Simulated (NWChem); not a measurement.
# Energy and gradient calculation, with input and output: C$_{3}$H$_{5}$ClSn

The run: energy and gradient calculation of C$_{3}$H$_{5}$ClSn, SMILES C#[C][SnH]([CH3])[Cl]. Method and program: HF/STO-3G, RHF (NWChem 7.3.0).

The geometry comes from this level: PBE0-D4/def2-TZVP.

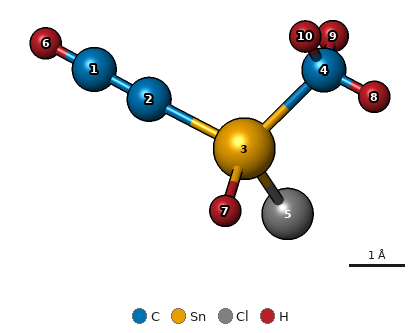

**Figure 1.** The structure (ball-and-stick view, seen at a tilt; atoms are numbered from 1 in the order of the input). Sticks mark near contacts. Bond lengths as drawn: Cl–Sn 2.33 Å, C–C 1.21 Å, C–H 1.07 to 1.09 Å, C–Sn 2.08 to 2.12 Å and H–Sn 1.70 Å.

## The input
```
start run
title "C3H5ClSn hf"
memory total 2200 mb
charge 0

geometry units bohr noautosym nocenter noautoz
 C      4.81218758     0.06217199     2.46439184
 C      3.08327714    -0.28251406     1.01894033
 Sn     0.07502213    -0.79103936    -1.45112069
 C     -3.15149626     1.21433801    -0.17631145
 Cl    -0.93749313    -5.08147355    -1.27102979
 H      6.34381060     0.34941036     3.74184670
 H      1.03103457    -0.22053104    -4.46542283
 H     -4.73943312     0.83620381    -1.42995576
 H     -3.60994382     0.58203565     1.72796557
 H     -2.75030740     3.23483318    -0.15344576
end

basis "ao basis" spherical bse
 * library STO-3G
end

scf
 singlet
 rhf
 thresh 1e-08
 maxiter 80
 noprint "final vectors analysis"
end

task scf gradient
```

Launch command:
```bash
nwchem run.nw > run.out
```

## Log
```
Northwest Computational Chemistry Package (NWChem) 7.3.0
             --------------------------------------------------------

           Job information
           ---------------

    nwchem branch   = 7.3.0
    use scalapack   = T
    input           = run.nw
    prefix          = run.
    data base       = ./run.db
    status          = startup
    nproc           =        1

           Memory information
           ------------------

    heap     =     72089598 doubles =      550.0 Mbytes
    stack    =     72089595 doubles =      550.0 Mbytes
    global   =    144179200 doubles =     1100.0 Mbytes (distinct from heap & stack)
    total    =    288358393 doubles =     2200.0 Mbytes
    verify   = yes
    hardfail = no

           Directory information
           ---------------------

  0 permanent = .
  0 scratch   = .

                                NWChem Input Module
                                -------------------

                                    C3H5ClSn hf
                                    -----------

                             Geometry "geometry" -> ""
                             -------------------------

 Output coordinates in a.u. (scale by  1.000000000 to convert to a.u.)

  No.       Tag          Charge          X              Y              Z
 ---- ---------------- ---------- -------------- -------------- --------------
    1 C                    6.0000     4.81218758     0.06217199     2.46439184
    2 C                    6.0000     3.08327714    -0.28251406     1.01894033
    3 Sn                  50.0000     0.07502213    -0.79103936    -1.45112069
    4 C                    6.0000    -3.15149626     1.21433801    -0.17631145
    5 Cl                  17.0000    -0.93749313    -5.08147355    -1.27102979
    6 H                    1.0000     6.34381060     0.34941036     3.74184670
    7 H                    1.0000     1.03103457    -0.22053104    -4.46542283
    8 H                    1.0000    -4.73943312     0.83620381    -1.42995576
    9 H                    1.0000    -3.60994382     0.58203565     1.72796557
   10 H                    1.0000    -2.75030740     3.23483318    -0.15344576

      Atomic Mass
      -----------

      C                 12.000000
      Sn               117.901800
      Cl                34.968850
      H                  1.007825

 Effective nuclear repulsion energy (a.u.)     545.2135321987

            Nuclear Dipole moment (a.u.)
            ----------------------------
        X                 Y               Z
 ---------------- ---------------- ----------------
    12.5526948800  -115.1910907500   -74.9004286900

            XYZ format geometry
            -------------------
    10
 geometry
 C                     2.54650019     0.03290000     1.30410009
 C                     1.63160011    -0.14950001     0.53920004
 Sn                    0.03970000    -0.41860003    -0.76790005
 C                    -1.66770012     0.64260005    -0.09330001
 Cl                   -0.49610004    -2.68900019    -0.67260005
 H                     3.35700024     0.18490001     1.98010014
 H                     0.54560004    -0.11670001    -2.36300017
 H                    -2.50800018     0.44250003    -0.75670006
 H                    -1.91030014     0.30800002     0.91440007
 H                    -1.45540010     1.71180012    -0.08120001

 ==============================================================================
                                internuclear distances
 ------------------------------------------------------------------------------
       center one      |      center two      | atomic units |       a.u.
 ------------------------------------------------------------------------------
    2 C                |   1 C                |     2.27975  |     2.27975
    3 Sn               |   2 C                |     3.92548  |     3.92548
    4 C                |   3 Sn               |     4.00713  |     4.00713
    5 Cl               |   3 Sn               |     4.41197  |     4.41197
    6 H                |   1 C                |     2.01501  |     2.01501
    7 H                |   3 Sn               |     3.21332  |     3.21332
    8 H                |   4 C                |     2.05819  |     2.05819
    9 H                |   4 C                |     2.05822  |     2.05822
   10 H                |   4 C                |     2.06007  |     2.06007
 ------------------------------------------------------------------------------
                         number of included internuclear distances:          9
 ==============================================================================

 ==============================================================================
                                 internuclear angles
 ------------------------------------------------------------------------------
        center 1       |       center 2       |       center 3       |  degrees
 ------------------------------------------------------------------------------
    2 C                |   1 C                |   6 H                |   179.49
    1 C                |   2 C                |   3 Sn               |   178.65
    2 C                |   3 Sn               |   4 C                |   110.61
    2 C                |   3 Sn               |   5 Cl               |   106.03
    2 C                |   3 Sn               |   7 H                |   109.83
    4 C                |   3 Sn               |   5 Cl               |   106.79
    4 C                |   3 Sn               |   7 H                |   116.69
    5 Cl               |   3 Sn               |   7 H                |   106.21
    3 Sn               |   4 C                |   8 H                |   109.60
    3 Sn               |   4 C                |   9 H                |   108.66
    3 Sn               |   4 C                |  10 H                |   109.73
    8 H                |   4 C                |   9 H                |   109.59
    8 H                |   4 C                |  10 H                |   109.71
    9 H                |   4 C                |  10 H                |   109.54
 ------------------------------------------------------------------------------
                            number of included internuclear angles:         14
 ==============================================================================

 Summary of "ao basis" -> "" (spherical)
 ------------------------------------------------------------------------------
       Tag                 Description            Shells   Functions and Types
 ---------------- ------------------------------  ------  ---------------------
 *                           STO-3G                   on all atoms

                      Basis "ao basis" -> "ao basis" (spherical)
                      -----
  [basis functions not shown]

 Summary of "ao basis" -> "ao basis" (spherical)
 ------------------------------------------------------------------------------
       Tag                 Description            Shells   Functions and Types
 ---------------- ------------------------------  ------  ---------------------
 C                           STO-3G                  3        5   2s1p
 Sn                          STO-3G                 11       27   5s4p2d
 Cl                          STO-3G                  5        9   3s2p
 H                           STO-3G                  1        1   1s

                                 NWChem SCF Module
                                 -----------------

                                    C3H5ClSn hf

  ao basis        = "ao basis"
  functions       =    56
  atoms           =    10
  closed shells   =    45
  open shells     =     0
  charge          =   0.00
  wavefunction    = RHF
  input vectors   = atomic
  output vectors  = ./run.movecs
  use symmetry    = F
  symmetry adapt  = F

 Summary of "ao basis" -> "ao basis" (spherical)
 ------------------------------------------------------------------------------
       Tag                 Description            Shells   Functions and Types
 ---------------- ------------------------------  ------  ---------------------
 C                           STO-3G                  3        5   2s1p
 Sn                          STO-3G                 11       27   5s4p2d
 Cl                          STO-3G                  5        9   3s2p
 H                           STO-3G                  1        1   1s

 Forming initial guess at       0.0s

      Superposition of Atomic Density Guess
      -------------------------------------

 Sum of atomic energies:       -6531.61181372

      Non-variational initial energy
      ------------------------------

 Total energy =   -6532.280817
 1-e energy   =  -10127.039927
 2-e energy   =    3049.545578
 HOMO         =      -0.155892
 LUMO         =       0.237563

 Starting SCF solution at       0.3s

 ----------------------------------------------
         Quadratically convergent ROHF

 Convergence threshold     :          1.000E-08
 Maximum no. of iterations :           80
 Final Fock-matrix accuracy:          1.000E-10
 ----------------------------------------------

              iter       energy          gnorm     gmax       time
             ----- ------------------- --------- --------- --------
                 1    -6532.9945791142  5.54D-01  1.78D-01      0.8
                 2    -6533.0370299156  1.29D-01  4.90D-02      1.3
                 3    -6533.0392750318  8.64D-03  3.01D-03      2.5
                 4    -6533.0392838399  4.23D-05  1.53D-05      4.6
                 5    -6533.0392838405  3.08D-09  2.33D-09      8.7

       Final RHF  results
       ------------------

         Total SCF energy =  -6533.039283840545
      One-electron energy = -10118.299296015626
      Two-electron energy =   3040.046479976357
 Nuclear repulsion energy =    545.213532198724

        Time for solution =      8.3s

             Final eigenvalues
             -----------------

              1
    1 *********
    2 -153.6006
    3 -145.4305
    4 -145.4302
    5 -145.4300
    6 -103.5928
    7  -29.6743
    8  -26.6573
    9  -26.6561
   10  -26.6555
   11  -18.2594
   12  -18.2592
   13  -18.2588
   14  -18.2574
   15  -18.2573
   16  -11.0122
   17  -10.9783
   18  -10.9369
   19  -10.2892
   20   -7.7324
   21   -7.7279
   22   -7.7279
   23   -4.8782
   24   -3.6339
   25   -3.6290
   26   -3.6275
   27   -0.9961
   28   -0.9681
   29   -0.9612
   30   -0.9515
   31   -0.9508
   32   -0.9378
   33   -0.9235
   34   -0.8906
   35   -0.6687
   36   -0.5703
   37   -0.5416
   38   -0.5396
   39   -0.4479
   40   -0.4193
   41   -0.3988
   42   -0.3604
   43   -0.3548
   44   -0.3311
   45   -0.3278
   46    0.2742
   47    0.3526
   48    0.3701
   49    0.4034
   50    0.4623
   51    0.5276
   52    0.6513
   53    0.7089
   54    0.7135
   55    0.7304

 center of mass
 --------------
 x =   0.15077024 y =  -1.31097532 z =  -0.90988443

 moments of inertia (a.u.)
 ------------------
         943.159598921806        -132.057010413322        -262.363326449230
        -132.057010413322         892.403025170466        -127.323008660532
        -262.363326449230        -127.323008660532        1297.082437138718

  Mulliken analysis of the total density
  --------------------------------------

    Atom       Charge   Shell Charges
 -----------   ------   -------------------------------------------------------
    1 C    6     6.13   1.99  1.13  3.00
    2 C    6     6.29   1.99  1.26  3.03
    3 Sn  50    48.86   2.00  2.00  6.00  2.00  5.99  2.01  5.99  1.04  1.88 10.00  9.95
    4 C    6     6.38   1.99  1.24  3.15
    5 Cl  17    17.46   2.00  2.00  5.99  1.99  5.48
    6 H    1     0.90   0.90
    7 H    1     1.16   1.16
    8 H    1     0.94   0.94
    9 H    1     0.94   0.94
   10 H    1     0.94   0.94

       Multipole analysis of the density wrt the origin
       ------------------------------------------------

     L   x y z        total         open         nuclear
     -   - - -        -----         ----         -------
     0   0 0 0     -0.000000      0.000000     90.000000

     1   1 0 0      0.071269      0.000000     12.552695
     1   0 1 0      1.374750      0.000000   -115.191091
     1   0 0 1     -0.191188      0.000000    -74.900429

     2   2 0 0    -39.474224      0.000000    355.161735
     2   1 1 0     -1.172532      0.000000     38.653097
     2   1 0 1      0.970763      0.000000    128.247103
     2   0 2 0    -48.680166      0.000000    491.273160
     2   0 1 1     -1.489779      0.000000    166.705984
     2   0 0 2    -38.732796      0.000000    214.602263

                              NWChem Gradients Module
                              -----------------------

                                    C3H5ClSn hf

  wavefunction    =   RHF

                         RHF ENERGY GRADIENTS

    atom               coordinates                        gradient
                 x          y          z           x          y          z
   1 C       4.812188   0.062172   2.464392    0.064221   0.013749   0.053943
   2 C       3.083277  -0.282514   1.018940   -0.047949  -0.011540  -0.041054
   3 Sn      0.075022  -0.791039  -1.451121   -0.020472  -0.003061   0.005984
   4 C      -3.151496   1.214338  -0.176311   -0.011357   0.006412   0.005496
   5 Cl     -0.937493  -5.081474  -1.271030   -0.000328  -0.003147   0.000380
   6 H       6.343811   0.349410   3.741847   -0.000788  -0.000417  -0.000593
   7 H       1.031035  -0.220531  -4.465423    0.008643   0.002679  -0.021333
   8 H      -4.739433   0.836204  -1.429956   -0.002174  -0.005181  -0.007983
   9 H      -3.609944   0.582036   1.727966    0.003312  -0.006352   0.006853
  10 H      -2.750307   3.234833  -0.153446    0.006894   0.006859  -0.001693

                 ----------------------------------------
                 |  Time  |  1-e(secs)   |  2-e(secs)   |
                 ----------------------------------------
                 |  CPU   |       0.00   |       2.65   |
                 ----------------------------------------
                 |  WALL  |       0.00   |       2.65   |
                 ----------------------------------------

 Task  times  cpu:       11.3s     wall:       11.3s
 Total times  cpu:       11.3s     wall:       11.3s
```

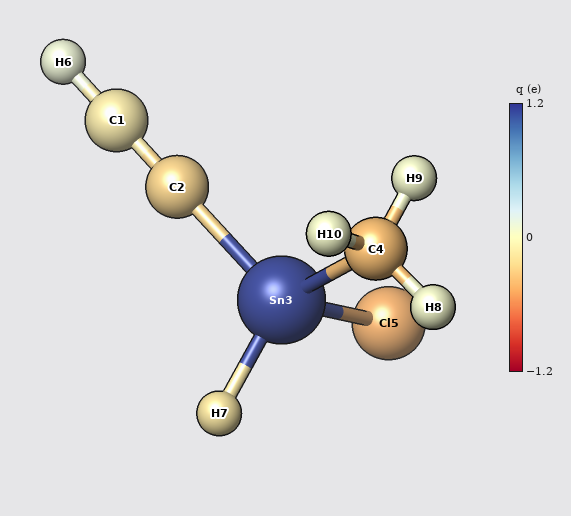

**Figure 2.** Mulliken charges, as the colour of each atom (ball-and-stick view, seen at a tilt; atoms are numbered from 1 in the order of the input). By element: C −0.38 to −0.13, Sn +1.14, Cl −0.46 and H −0.16 to +0.10 e.

## Summary

```tsv
quantity	value
outcome	converged
total energy	−6533.039284 hartree
basis functions	56
largest force	4.370 eV/Å
dipole moment	3.53 D
hardware	1 thread of Intel Xeon (Emerald Rapids), 16 GiB of memory available, shared host
wall time	12 s
peak memory	0.1 GiB
```
